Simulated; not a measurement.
System: CHFGaO (SMILES O=[C][GaH][F]) (doublet).

```xyz
5

C    -1.0713   -0.4352   -0.0356
F     0.5959    1.9941   -0.8021
Ga    0.7792    0.3615   -0.1729
O    -1.9127   -1.1262   -0.4040
H     1.8103    0.0413    0.9485
```

Geometry: PBE0-D3(BJ)/def2-SVP.

Theory: isolated molecule in a Gaussian basis; Kohn-Sham density functional theory, functional PBE0.

Question: What will maps of the electron density, electron localisation function and spin density show?

Answer: Ga–F (1.76 Å): ρ is about 0.88 e/Å³ halfway; the ELF peaks at about 0.80 in the valence shell of F, 0.5 Å from its nucleus, and is about 0.20 at the midpoint.
C–Ga (2.02 Å): ρ is about 0.63 e/Å³ halfway; the ELF peaks at about 0.95 in the valence shell of C, 0.7 Å from its nucleus, and is about 0.40 at the midpoint.
The unpaired spin (1 electron) lies mostly on Ga3 (about 0.4), C1 (about 0.3) and O4 (about 0.2), in electrons by Hirshfeld's partition.

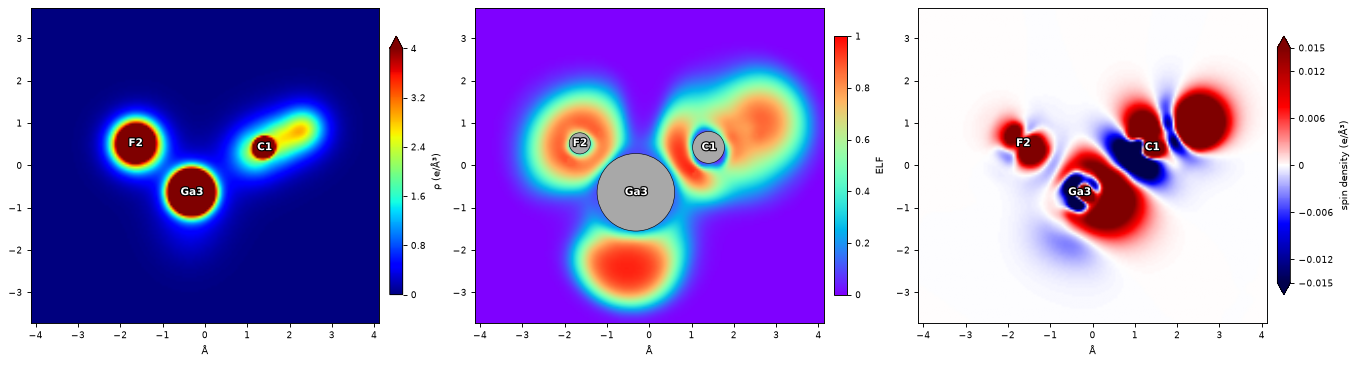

Computed electron density, electron localisation function and spin density on the plane of atoms C1, Ga3 and F2, in this order. Grey discs cover the atomic cores in the ELF map. 

Timing: the run behind this (5 atoms in its input) needed 34 s (wall time) on one thread of Intel Xeon at 2.5 GHz (Skylake/Cascade Lake). Command: `dft run input.yaml --threads 1 --pin off --max-ram 2610MiB --events-out events.jsonl --progress --plain --runs-dir runs`. The host was shared with other jobs. The program was a development build.
